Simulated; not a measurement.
# CuRu: one candidate of a structure search

Where does this trial cell of CuRu go when cell and atoms are let free?

Computed with an electronic-structure code (DFT PBE, scalar-relativistic, plane waves, PAW, unless a step's input says otherwise).

**1. The structure to begin with**

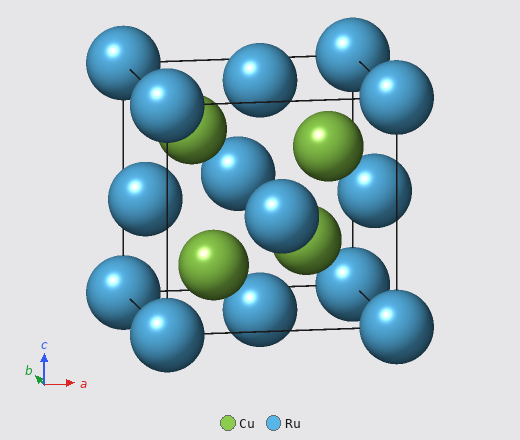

Start, viewed slightly off an axis; copper green, ruthenium blue. Atoms on the faces are drawn again on the opposite ones. The cell drawn here is the conventional one.

Structure file:

```
CELL_PARAMETERS angstrom
0.00000 2.46693 2.46693
2.46693 0.00000 2.46693
2.46693 2.46693 0.00000
ATOMIC_POSITIONS crystal
Cu 0.75000 0.75000 0.75000
Ru 0.00000 0.00000 0.00000
```

Recipe of the guess: species swapped into a database cell of AlAs (F-43m, No. 216), with Ru on the Al sites and Cu on the As sites. Its size is a rough estimate.

**2. Probe: one point on a coarse mesh**

Contents of input.yaml:

```yaml
crystal:
  lattice:
    - [0.0, 2.46693039, 2.46693039]
    - [2.46693039, 0.0, 2.46693039]
    - [2.46693039, 2.46693039, 0.0]
  atoms:
    - { symbol: Cu, position: [0.75, 0.75, 0.75] }
    - { symbol: Ru, position: [0.0, 0.0, 0.0] }
basis:
  ecutwfc: 420
kpoints:
  mp_grid: { grid: [6, 6, 6] }
hamiltonian:
  xc: pbe
scf:
  occupations: { method: gaussian, width: 0.1 }
  lower_state_search: "off"
output:
  forces: true
  stress: true
  eigenvalues: true
```

Run with:

```sh
$ dft run input.yaml --threads 1 --pin off --max-ram 2560MiB --backend cpu --events-out ev --progress --plain --runs-dir out
```

The program printed, shortened:

```text
[...]
SCF converged after 7 iterations
Free energy (F): -12499.024936 eV
[...]
E sigma→0 (E₀):  -12499.007948 eV
Entropy (-TS):   -0.033977 eV (-16.988 meV/atom)
Fermi energy:    16.572669 eV
[...]
--- Forces (eV/Å), atoms counted from 1 ---
  atom   1  Cu     0.00000000     0.00000000    -0.00000000
  atom   2  Ru    -0.00000000     0.00000000     0.00000000
[...]
--- Stress (GPa, compression-positive) ---
       46.112850       0.000000      -0.000000
        0.000000      46.112850       0.000000
       -0.000000       0.000000      46.112850
  P = ⅓ Tr σ = 46.1128 GPa (461.128 kbar)
--- Band table (eV; the first three rows and the last of 16) ---
  k-point 0: bands = ["-97.7497", "-55.9765", "-55.1179", "-55.1179", "-55.1179", "-26.0540", "-26.0540", "-26.0540", "9.0969", "11.2529", "11.2529", "11.5951", "11.5951", "11.5951", "14.4271", "14.4271", "14.4271", "16.6347", "16.6347", "29.0096", "29.7359", "29.7359"]
[...]
```

It took 0.69 s on 1 thread of Intel Xeon 6975P-C (Granite Rapids), shared host; peak memory 0.33 GiB.

Read-out: pressure 46.1 GPa, largest force 0.00 eV/Å, gap on this mesh none (metal). A cheap, loose relaxation comes first.

**3. A loose first relaxation**

Changes to input.yaml since step 2:

```diff
@@ -21 +21,6 @@
   eigenvalues: true
+relax:
+  adjacent_minimum: "off"
+  f_tol: 0.04
+  max_steps: 70
+  cell: { stress_tol: 0.4 }
```

Run with:

```sh
$ dft run input.yaml --threads 1 --pin off --max-ram 2560MiB --backend cpu --events-out ev --progress --plain --runs-dir out
```

The program printed:

```text
Warning: RAYON_NUM_THREADS=1 ignored (pool sized by the plan → 1); use --threads N
Engine: dft, x86_64-unknown-linux-gnu
Pseudopotentials: kind: paw
Pseudopotential: Cu, paw, valence charge 19, recommended cutoff 420 eV (normal), Cu.paw
Pseudopotential: Ru, paw, valence charge 16, recommended cutoff 420 eV (normal), Ru.paw
Functional definition: PBE
  parameter kappa = 0.804
  parameter beta = 0.06672455060314922
  exchange = pbe_x(kappa = kappa, mu = beta*pi^2/3)
  correlation = pbe_c(beta = beta)
Crystal: 2 atoms, lattice volume = 30.026 Å³
Basis set: ecut = 420 eV, 561 PW (Γ), exchange–correlation on 48×48×48 points (8 copies of the dense FFT grid, shifted against one another)
Bands: 22, of which v1, the nominal top of the filled ones, is band 18 counted from 1 (17 counted from 0)
Symmetry: 24 space group operations
Space group: F-43m (ITA 216), of the structure as read, at distance tolerance 3.1e-5 Å
k-points: 16 of 216 (time reversal used)
Non-local potential: Cu, projectors of the file, l = 0: 3, l = 1: 2, l = 2: 3, l = 3: 1
Non-local potential: Ru, projectors of the file, l = 0: 3, l = 1: 2, l = 2: 2, l = 3: 1
PAW form: soft (Blöchl's): semilocal exchange-correlation on the pseudo side does not see the compensation charge
PAW one-centre angular grid: Cu, 590 points (default); XC on 64 Gauss nodes
PAW one-centre angular grid: Ru, 590 points (default); XC on 64 Gauss nodes
Initial density: superposition of atomic densities (neutral atoms: chi_scale 0, normalization atom), corrected by the library's trained network
Initial wavefunctions: pseudopotential atomic-orbital guess
Functional: x = pbe(κ = 0.804, μ = 0.2195149727645171), c = pbe(β = 0.06672455060314922)
SCF iter   1: F=—  HF=-12499.024857 eV  |F-HF|=—  |Δ(HF+E_count)|=         —  Δρ=4.76e-3  dr2=1.71e-3  ethr=1.77e-3  ⟨swp⟩=5.7  Hψ=1493  notcnv=0
preconditioner: auto → Kerker (q_TF=auto, 2.799 Å⁻¹)  [metal: Δε(μ)=0.004 eV  Ē_g=8.402 eV  σ=0.100 eV  W_gap=0.02  n_scr=14 (ndim 8)  ℏωp=29.5 eV  f_vac=0.001  D(μ)=6.80/eV (n_scr^D=136)]
SCF iter   2: F=—  HF=-12499.025041 eV  |F-HF|=—  |Δ(HF+E_count)|=   1.84e-4  Δρ=2.66e-3  dr2=6.02e-4  ethr=4.88e-6  ⟨swp⟩=2.0  Hψ=684  notcnv=0
SCF iter   3: F=—  HF=-12499.024954 eV  |F-HF|=—  |Δ(HF+E_count)|=   8.71e-5  Δρ=1.10e-3  dr2=1.83e-4  ethr=1.72e-6  ⟨swp⟩=2.0  Hψ=597  notcnv=0
SCF iter   4: F=—  HF=-12499.024927 eV  |F-HF|=—  |Δ(HF+E_count)|=   2.66e-5  Δρ=2.19e-4  dr2=1.06e-5  ethr=5.24e-7  ⟨swp⟩=2.3  Hψ=565  notcnv=0
SCF iter   5: F=—  HF=-12499.024935 eV  |F-HF|=—  |Δ(HF+E_count)|=   8.22e-6  Δρ=8.03e-5  dr2=2.21e-6  ethr=3.03e-8  ⟨swp⟩=2.2  Hψ=499  notcnv=0
SCF iter   6: F=—  HF=-12499.024936 eV  |F-HF|=—  |Δ(HF+E_count)|=   5.30e-7  Δρ=2.15e-5  dr2=1.60e-7  ethr=6.33e-9  ⟨swp⟩=2.0  Hψ=477  notcnv=0
SCF iter   7: F=-12499.024936 eV  HF=-12499.024936 eV  |F-HF|=3.21e-8  |Δ(HF+E_count)|=   4.33e-8  Δρ=1.71e-5  dr2=6.47e-8  ethr=2.86e-10  ⟨swp⟩=4.2  Hψ=1275  notcnv=0
SCF 1 converged in 7 iterations: F = -12499.024936 eV  dr2 = 6.47e-8
relax step   1: F+E_penalty+E_count = -12499.02493604 eV  Δ(F+E_penalty+E_count) = +0.000e0 eV  max|allowed force component| = 1.018e-16 eV/Å  Δτ_max = 0.0000 Å  P = +46.113 GPa  Ω = 30.026 Å³  (7 SCF iters, dr2 threshold 1.00e-7 eV, accepted)
Crystal: 2 atoms, lattice volume = 34.635 Å³
Basis set: ecut = 420 eV, 645 PW (Γ), exchange–correlation on 48×48×48 points (8 copies of the dense FFT grid, shifted against one another)
Initial density: handed on by an earlier stage of this run
Initial wavefunctions: those handed on with the density
iter 1 solved again at ethr=1.31e-3 eV; its pass at ethr=3.10e-3 eV (dr2=4.58e-1 eV) is discarded
SCF iter   1: F=—  HF=-12499.898005 eV  |F-HF|=—  |Δ(HF+E_count)|=         —  Δρ=4.12e-2  dr2=4.59e-1  ethr=1.31e-3  ⟨swp⟩=1.0  Hψ=2203  notcnv=0
preconditioner: auto → Kerker (q_TF=auto, 2.733 Å⁻¹)  [metal: Δε(μ)=0.013 eV  Ē_g=7.638 eV  σ=0.100 eV  W_gap=0.07  n_scr=14 (ndim 8)  ℏωp=27.5 eV  f_vac=0.006  D(μ)=8.20/eV (n_scr^D=168)]
SCF iter   2: F=—  HF=-12499.840430 eV  |F-HF|=—  |Δ(HF+E_count)|=   5.76e-2  Δρ=7.93e-3  dr2=2.69e-2  ethr=1.31e-3  ⟨swp⟩=2.1  Hψ=523  notcnv=0
SCF iter   3: F=—  HF=-12499.831898 eV  |F-HF|=—  |Δ(HF+E_count)|=   8.53e-3  Δρ=4.97e-3  dr2=1.11e-2  ethr=7.70e-5  ⟨swp⟩=2.0  Hψ=596  notcnv=0
SCF iter   4: F=—  HF=-12499.831086 eV  |F-HF|=—  |Δ(HF+E_count)|=   8.13e-4  Δρ=1.73e-3  dr2=8.59e-4  ethr=3.16e-5  ⟨swp⟩=2.0  Hψ=443  notcnv=0
SCF iter   5: F=—  HF=-12499.831521 eV  |F-HF|=—  |Δ(HF+E_count)|=   4.35e-4  Δρ=3.98e-4  dr2=7.76e-5  ethr=2.45e-6  ⟨swp⟩=2.0  Hψ=538  notcnv=0
SCF iter   6: F=—  HF=-12499.831523 eV  |F-HF|=—  |Δ(HF+E_count)|=   2.02e-6  Δρ=1.70e-4  dr2=1.08e-5  ethr=2.22e-7  ⟨swp⟩=2.9  Hψ=648  notcnv=0
SCF iter   7: F=—  HF=-12499.831524 eV  |F-HF|=—  |Δ(HF+E_count)|=   2.37e-7  Δρ=5.90e-5  dr2=1.46e-6  ethr=3.08e-8  ⟨swp⟩=2.1  Hψ=519  notcnv=0
SCF iter   8: F=-12499.831524 eV  HF=-12499.831524 eV  |F-HF|=2.24e-8  |Δ(HF+E_count)|=   3.35e-7  Δρ=1.04e-5  dr2=2.67e-8  ethr=5.71e-10  ⟨swp⟩=6.1  Hψ=1590  notcnv=0
SCF 2 converged in 8 iterations: F = -12499.831524 eV  dr2 = 2.67e-8
relax step   2: F+E_penalty+E_count = -12499.83152396 eV  Δ(F+E_penalty+E_count) = -8.066e-1 eV  max|allowed force component| = 3.354e-17 eV/Å  Δτ_max = 0.0000 Å  P = +13.881 GPa  Ω = 34.635 Å³  energy of the carried Pulay correction = -2.140e-3 eV  (8 SCF iters, dr2 threshold 2.00e-7 eV, accepted)
Crystal: 2 atoms, lattice volume = 37.081 Å³
Basis set: ecut = 420 eV, 725 PW (Γ), exchange–correlation on 48×48×48 points (8 copies of the dense FFT grid, shifted against one another)
iter 1 solved again at ethr=3.16e-4 eV; its pass at ethr=3.10e-3 eV (dr2=1.11e-1 eV) is discarded
SCF iter   1: F=—  HF=-12499.977956 eV  |F-HF|=—  |Δ(HF+E_count)|=         —  Δρ=2.05e-2  dr2=1.15e-1  ethr=3.16e-4  ⟨swp⟩=1.0  Hψ=1888  notcnv=0
preconditioner: auto → LDOS  [metal: Δε(μ)=0.013 eV  Ē_g=7.022 eV  σ=0.100 eV  W_gap=0.07  n_scr=14 (ndim 8)  ℏωp=26.6 eV  f_vac=0.012  D(μ)=8.85/eV (n_scr^D=168)  β→1.0]
SCF iter   2: F=—  HF=-12499.969605 eV  |F-HF|=—  |Δ(HF+E_count)|=   8.35e-3  Δρ=1.16e-2  dr2=6.88e-2  ethr=3.16e-4  ⟨swp⟩=2.0  Hψ=567  notcnv=0
SCF iter   3: F=—  HF=-12499.969275 eV  |F-HF|=—  |Δ(HF+E_count)|=   3.30e-4  Δρ=1.55e-2  dr2=6.95e-2  ethr=1.97e-4  ⟨swp⟩=2.1  Hψ=569  notcnv=0
SCF iter   4: F=—  HF=-12499.963815 eV  |F-HF|=—  |Δ(HF+E_count)|=   5.46e-3  Δρ=9.88e-3  dr2=3.24e-2  ethr=1.97e-4  ⟨swp⟩=1.0  Hψ=368  notcnv=0
SCF iter   5: F=—  HF=-12499.961691 eV  |F-HF|=—  |Δ(HF+E_count)|=   2.12e-3  Δρ=4.78e-3  dr2=7.18e-3  ethr=9.24e-5  ⟨swp⟩=1.0  Hψ=368  notcnv=0
SCF iter   6: F=—  HF=-12499.960981 eV  |F-HF|=—  |Δ(HF+E_count)|=   7.10e-4  Δρ=5.61e-4  dr2=1.09e-4  ethr=2.05e-5  ⟨swp⟩=1.3  Hψ=417  notcnv=0
SCF iter   7: F=—  HF=-12499.961011 eV  |F-HF|=—  |Δ(HF+E_count)|=   3.01e-5  Δρ=1.61e-4  dr2=5.57e-6  ethr=3.10e-7  ⟨swp⟩=2.1  Hψ=529  notcnv=0
SCF iter   8: F=—  HF=-12499.961010 eV  |F-HF|=—  |Δ(HF+E_count)|=   1.22e-6  Δρ=4.63e-5  dr2=5.78e-7  ethr=1.59e-8  ⟨swp⟩=2.2  Hψ=650  notcnv=0
SCF iter   9: F=-12499.961010 eV  HF=-12499.961010 eV  |F-HF|=2.04e-9  |Δ(HF+E_count)|=   8.64e-9  Δρ=4.87e-6  dr2=5.40e-9  ethr=5.71e-10  ⟨swp⟩=5.0  Hψ=1428  notcnv=0
SCF 3 converged in 9 iterations: F = -12499.961010 eV  dr2 = 5.40e-9
relax step   3: F+E_penalty+E_count = -12499.96100957 eV  Δ(F+E_penalty+E_count) = -1.295e-1 eV  max|allowed force component| = 8.558e-17 eV/Å  Δτ_max = 0.0000 Å  P = +3.755 GPa  Ω = 37.081 Å³  energy of the carried Pulay correction = -3.158e-3 eV  (9 SCF iters, dr2 threshold 2.00e-7 eV, accepted)
[... 12 lines left out ...]
relax step   4: F+E_penalty+E_count = -12499.97344935 eV  Δ(F+E_penalty+E_count) = -1.244e-2 eV  max|allowed force component| = 9.946e-17 eV/Å  Δτ_max = 0.0000 Å  P = +0.432 GPa  Ω = 38.078 Å³  energy of the carried Pulay correction = -3.552e-3 eV  (8 SCF iters, dr2 threshold 2.00e-7 eV, accepted)
[... 11 lines left out ...]
relax step   5: F+E_penalty+E_count = -12499.97358332 eV  Δ(F+E_penalty+E_count) = -1.340e-4 eV  max|allowed force component| = 1.076e-16 eV/Å  Δτ_max = 0.0000 Å  P = +0.014 GPa  Ω = 38.212 Å³  energy of the carried Pulay correction = -3.604e-3 eV  (7 SCF iters, dr2 threshold 2.00e-7 eV, accepted)
[... 15 lines left out ...]
relax step   6: F+E_penalty+E_count = -12499.99020675 eV  Δ(F+E_penalty+E_count) = -1.662e-2 eV  max|allowed force component| = 1.018e-16 eV/Å  Δτ_max = 0.0000 Å  P = +1.053 GPa  Ω = 38.212 Å³  stress off target by 1.05e0 GPa  SCF on the basis re-selected at this cell (its energy is not comparable with the rows above)  (10 SCF iters)
[... 13 lines left out ...]
relax step   7: F+E_penalty+E_count = -12499.99135823 eV  Δ(F+E_penalty+E_count) = -1.151e-3 eV  max|allowed force component| = 9.946e-17 eV/Å  Δτ_max = 0.0000 Å  P = +0.164 GPa  Ω = 38.550 Å³  energy of the carried Pulay correction = -1.265e-4 eV  (7 SCF iters, dr2 threshold 2.00e-7 eV, accepted)
iter 1 solved again at ethr=1.41e-7 eV; its pass at ethr=3.10e-3 eV (dr2=4.94e-5 eV) is discarded
SCF iter   1: F=—  HF=-12499.991357 eV  |F-HF|=—  |Δ(HF+E_count)|=         —  Δρ=1.48e-4  dr2=2.04e-7  ethr=1.41e-7  ⟨swp⟩=3.0  Hψ=2434  notcnv=0
preconditioner: auto → LDOS  [metal: Δε(μ)=0.006 eV  Ē_g=6.661 eV  σ=0.100 eV  W_gap=0.03  n_scr=14 (ndim 8)  ℏωp=26.1 eV  f_vac=0.013  D(μ)=9.08/eV (n_scr^D=168)  β→1.0]
SCF iter   2: F=—  HF=-12499.991437 eV  |F-HF|=—  |Δ(HF+E_count)|=   8.00e-5  Δρ=1.74e-5  dr2=6.88e-8  ethr=5.84e-10  ⟨swp⟩=2.0  Hψ=592  notcnv=0
SCF iter   3: F=—  HF=-12499.991437 eV  |F-HF|=—  |Δ(HF+E_count)|=   1.53e-8  Δρ=9.74e-6  dr2=1.89e-8  ethr=1.97e-10  ⟨swp⟩=2.0  Hψ=604  notcnv=0
SCF iter   4: F=—  HF=-12499.991437 eV  |F-HF|=—  |Δ(HF+E_count)|=  1.53e-10  Δρ=1.87e-6  dr2=1.69e-9  ethr=5.41e-11  ⟨swp⟩=2.5  Hψ=615  notcnv=0
SCF iter   5: F=—  HF=-12499.991437 eV  |F-HF|=—  |Δ(HF+E_count)|=   1.57e-9  Δρ=3.57e-6  dr2=3.43e-9  ethr=3.66e-12  ⟨swp⟩=4.0  Hψ=1213  notcnv=0
SCF iter   6: F=—  HF=-12499.991437 eV  |F-HF|=—  |Δ(HF+E_count)|=  2.69e-10  Δρ=3.18e-6  dr2=2.49e-9  ethr=4.83e-12  ⟨swp⟩=1.0  Hψ=352  notcnv=0
SCF iter   7: F=-12499.991437 eV  HF=-12499.991437 eV  |F-HF|=3.82e-10  |Δ(HF+E_count)|=  2.66e-10  Δρ=1.18e-6  dr2=3.69e-10  ethr=3.66e-12  ⟨swp⟩=3.0  Hψ=1285  notcnv=0
SCF 8 converged in 7 iterations: F = -12499.991437 eV  dr2 = 3.69e-10
relax step   8: F+E_penalty+E_count = -12499.99143651 eV  Δ(F+E_penalty+E_count) = -7.828e-5 eV  max|allowed force component| = 8.558e-17 eV/Å  Δτ_max = 0.0000 Å  P = +0.157 GPa  Ω = 38.550 Å³  stress off target by 1.57e-1 GPa  SCF on the basis re-selected at this cell (its energy is not comparable with the rows above)  (7 SCF iters)
basis re-selected at this cell: Δ(F+E_penalty+E_count) = -7.828e-5 eV, ΔP = -0.008 GPa vs the last step (what re-selecting the basis moved, of the pressure what is left beyond the Pulay correction that the steps carried, after the strain that the cell walked since its last selection, with what the two solves' SCF thresholds leave and, on support functions, any second-order correction that the steps lacked; it is no measure of the basis error at this ecutwfc). This SCF's stress stands 1.57e-1 GPa from its target on what of the cell is left free (relax.cell.stress_tol is 4.00e-1 GPa) and its largest allowed force component is 8.56e-17 eV/Å (relax.f_tol is 4.00e-2 eV/Å): within both
SCF converged after 7 iterations
Free energy (F): -12499.991437 eV
Harris-Foulkes:  -12499.991437 eV  (|F-HF|=3.82e-10)
Internal energy: -12499.946022 eV  (E = F + TS)
E sigma→0 (E₀):  -12499.968729 eV
Entropy (-TS):   -0.045414 eV (-22.707 meV/atom)
Fermi energy:    11.633069 eV
--- Per-component energies (eV) ---
  E_band       = -693.725139
  E_kinetic    = 812.198978
  E_local      = -7165.184538  (includes V_loc(G=0)·N_el)
  E_nonlocal   = 729.375230
  E_hartree    = 2971.486209
  E_xc         = -276.995310
  E_vxc        = -350.445871  (∫ρ·V_xc dr)
  E_paw        = -5118.052964  (= ΣΔE_a)
  E_vpaw       = -662.643053  (= ΣTr[D̂ρ^β])
  E_aug_tail   = 0.000047  (compensation charges beyond the density's cutoff)
  E_ewald      = -4452.773673
  E_smearing   = -0.045414  (= −TS)
  E_closure    = -0.000000  (closes the sum)
  Σ components = -12499.991437   (vs F -12499.991437, Δ=0.00e0)
--- Forces (eV/Å), atoms counted from 1 ---
  atom   1  Cu    -0.00000000    -0.00000000    -0.00000000
  atom   2  Ru     0.00000000     0.00000000     0.00000000
  max |Σ_I F_I| component: 4.16e-17 eV/Å
--- Stress (GPa, compression-positive) ---
        0.156923      -0.000000      -0.000000
       -0.000000       0.156923       0.000000
       -0.000000       0.000000       0.156923
  P = ⅓ Tr σ = 0.1569 GPa (1.569 kbar)
--- Band table (eV; the first three rows and the last of 16) ---
  k-point 0: bands = ["-101.6912", "-60.4987", "-59.0447", "-59.0447", "-59.0447", "-30.5251", "-30.5251", "-30.5251", "5.6082", "7.7383", "7.7383", "7.8583", "7.8583", "7.8583", "10.1555", "10.1555", "10.1555", "11.6680", "11.6680", "22.7691", "23.5442", "23.5442"]
  k-point 1: bands = ["-101.6912", "-60.5004", "-59.0447", "-59.0447", "-59.0426", "-30.5305", "-30.5257", "-30.5257", "6.0649", "7.6234", "7.6234", "7.8642", "8.0173", "8.0173", "9.9758", "10.2390", "10.2390", "11.6323", "11.6323", "19.6045", "22.3873", "22.3873"]
  k-point 2: bands = ["-101.6912", "-60.5038", "-59.0448", "-59.0448", "-59.0384", "-30.5411", "-30.5270", "-30.5270", "7.1169", "7.6461", "7.6461", "7.9130", "8.0348", "8.0348", "9.8984", "10.4270", "10.4270", "11.6391", "11.6391", "15.5688", "20.9662", "20.9662"]
  k-point 15: bands = ["-101.6912", "-60.5076", "-59.0451", "-59.0450", "-59.0331", "-30.5437", "-30.5350", "-30.5315", "7.3565", "7.3638", "7.9680", "8.0305", "8.3395", "8.8043", "9.5231", "10.7203", "11.4570", "11.9527", "13.5069", "13.8877", "15.1649", "15.8574"]
--- Relaxed structure (6 steps of the walk, 6 accepted, 2 SCFs on fresh bases) ---
  F+E_penalty+E_count = -12499.99143651 eV   max|allowed force component| = 8.558e-17 eV/Å   (the final SCF, on the basis selected at the relaxed cell)
  cell:  # Å, volume = 38.5504 Å³
    - [7.311829380098498e-33, 2.681222992405147, 2.681222992405147]
    - [2.681222992405147, 3.7450468417415834e-33, 2.681222992405147]
    - [2.681222992405147, 2.681222992405147, 5.706750330853048e-33]
  atoms:
    - { symbol: Cu, position: [0.7499999999999999, 0.7499999999999999, 0.7499999999999999] }
    - { symbol: Ru, position: [-5.015584085522287e-34, 9.169146423066684e-35, -3.0516383106481364e-34] }
```

It took 11 s on 1 thread of Intel Xeon 6975P-C (Granite Rapids), shared host; peak memory 0.36 GiB.

Relaxation path:

| step | E - E(step 1) (eV/cell) | largest force component (eV/Å) | pressure (GPa) | volume (Å³) |
| --- | --- | --- | --- | --- |
| 1 | 0.0000 | 0.0000 | 46.11 | 30.03 |
| 2 | -0.8066 | 0.0000 | 13.88 | 34.64 |
| 3 | -0.9361 | 0.0000 | 3.76 | 37.08 |
| 4 | -0.9485 | 0.0000 | 0.43 | 38.08 |
| 5 | -0.9486 | 0.0000 | 0.01 | 38.21 |
| 6 | -0.9653 | 0.0000 | 1.05 | 38.21 |
| 7 | -0.9664 | 0.0000 | 0.16 | 38.55 |
| 8 | -0.9665 | 0.0000 | 0.16 | 38.55 |

Step 1 is the start. Steps 6, 8 each repeat the geometry before them on a plane-wave basis chosen anew, so the energy can jump there without any move.

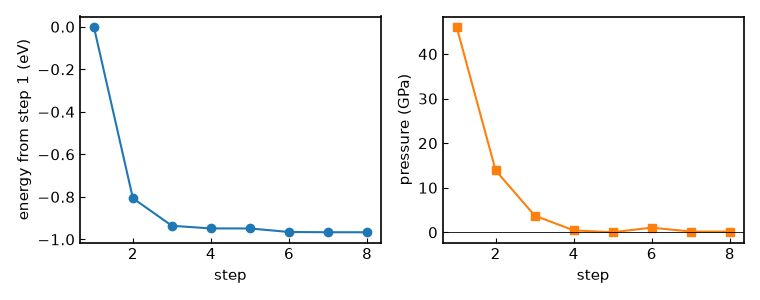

Energy and pressure along the relaxation.

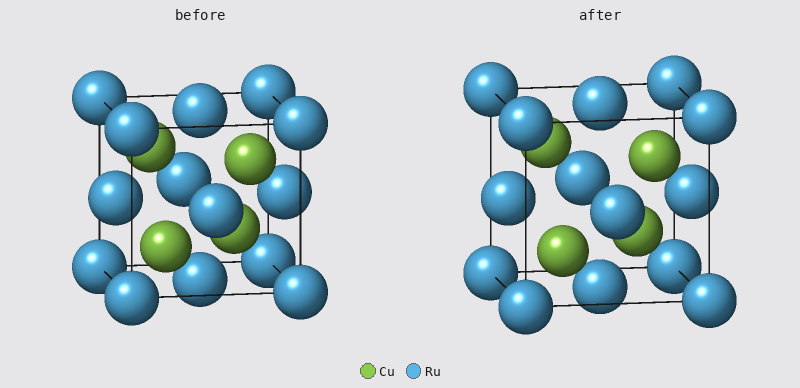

Before and after, at one scale.

Lengths and angles in the start's conventional setting:

|  | before | after | change |
| --- | --- | --- | --- |
| a (Å) | 4.934 | 5.362 | +8.7 % |
| b (Å) | 4.934 | 5.362 | +8.7 % |
| c (Å) | 4.934 | 5.362 | +8.7 % |
| volume (Å³/atom) | 15.01 | 19.28 | +28.4 % |
| shortest distance (Å) | 2.136 | 2.322 | +8.7 % |
| space group (0.01 Å) | F-43m | F-43m | same |

Forces and stress were held to the start's 24 operations: a distortion of lower symmetry was not tested.

**4. Spin check on a coarse mesh**

Contents of input.yaml:

```yaml
crystal:
  lattice:
    - [0.0, 2.6812229924, 2.6812229924]
    - [2.6812229924, 0.0, 2.6812229924]
    - [2.6812229924, 2.6812229924, 0.0]
  atoms:
    - { symbol: Cu, position: [0.25, 0.25, 0.25] }
    - { symbol: Ru, position: [0.0, 0.0, 0.0], spin: 1.0 }
basis:
  ecutwfc: 420
kpoints:
  mp_grid: { grid: [6, 6, 6] }
hamiltonian:
  xc: pbe
scf:
  occupations: { method: gaussian, width: 0.1 }
  lower_state_search: "off"
output:
  forces: true
  stress: true
  eigenvalues: true
  populations: true
magnetization:
  spin_polarized: true
```

Run with:

```sh
$ dft run input.yaml --threads 1 --pin off --max-ram 2560MiB --backend cpu --events-out ev --progress --plain --runs-dir out
```

The program printed, shortened:

```text
[...]
SCF converged after 16 iterations
an eigenvalue changed by more than its tolerance at an iteration that met the thresholds in force, so the SCF went on 1 time: the last check found none over its tolerance
Magnetization: 1.8515 μB (18.4258 up, 16.5742 down)
Absolute magnetization: 1.9988 μB (∫|ρ↑−ρ↓|, with the PAW one-centre terms)
[...]
--- Stress (GPa, compression-positive) ---
        2.699087       0.000000      -0.000000
        0.000000       2.699087       0.000000
       -0.000000       0.000000       2.699087
  P = ⅓ Tr σ = 2.6991 GPa (26.991 kbar)
--- Band table (eV; the first three rows and the last of 32) ---
[... band rows left out ...]
[...]
--- Löwdin populations: 2 sites ---
  site symbol       q [e]    m [muB]
     0     Cu     18.5114     0.2483
     1     Ru     16.2814     1.6302
  spilling = 0.005919 (of n_electrons = 35.000000)
```

It took 2.7 s on 1 thread of Intel Xeon 6975P-C (Granite Rapids), shared host; peak memory 0.35 GiB.

By site:

| atom | moment in the atom's sphere (μB) | Löwdin electrons |
| --- | --- | --- |
| Cu1 | 0.33 | 18.51 |
| Ru2 | 1.31 | 16.28 |

The Löwdin counts miss 0.21 of the 35 electrons, which the atomic orbitals do not span, so they are no charges.

The same cell is solved with trial moments on Ru. The largest site moment that stays is 1.31 μB and the cell's total 1.85 μB. The workflow keeps spin only above 0.25 μB on a site, so spin is kept from here on.

[end of part 1 of 3]
